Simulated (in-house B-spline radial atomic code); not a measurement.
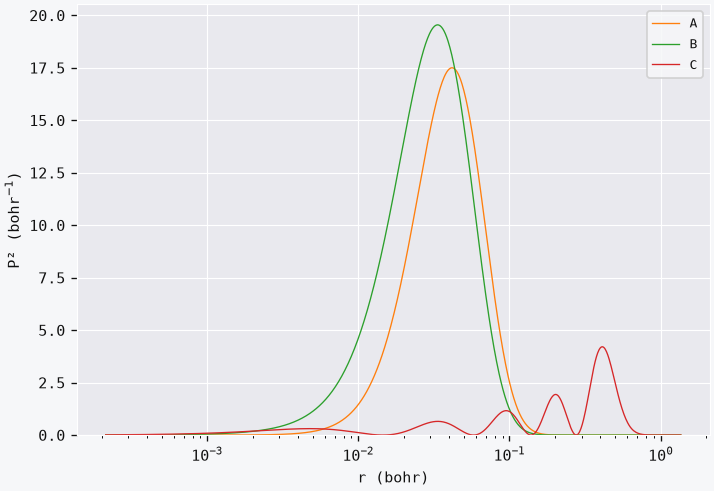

The plutonium ion Pu⁸⁵⁺ in the configuration [He] 2s2 2p4 5s1 (open shells shared over both j by 2j + 1). Theory: Dirac-Hartree-Fock, average of configuration, Fermi nucleus, basis-set limit (computed with an in-house B-spline radial code).

```
Z = 94
electrons = 9.0
configuration = [He] 2s2 2p4 5s1
hamiltonian = dirac
method = hf
spin_polarised = False
nucleus = fermi
rms_radius = 5.8948
mass_number = 244
atomic_mass = 244.064204401
speed_of_light = 137.035999084
```

The plot shows the radial probability densities P² (large components) of 5s, 2p1/2 and 2p3/2.

Question: Which curve belongs to which orbital?

Answer: A is 2p3/2; B is 2p1/2; C is 5s. 2p1/2: outer maximum at 0.0328 bohr, ⟨r⟩ = 0.0431 bohr, 0 nodes, eigenvalue −31.85 keV; 2p3/2: outer maximum at 0.0417 bohr, ⟨r⟩ = 0.0530 bohr, 0 nodes, eigenvalue −27.37 keV; 5s: outer maximum at 0.411 bohr, ⟨r⟩ = 0.388 bohr, 4 nodes, eigenvalue −4508 eV.

Time and hardware: the run behind this took 0.28 s (wall time) on one thread (processor not recorded).
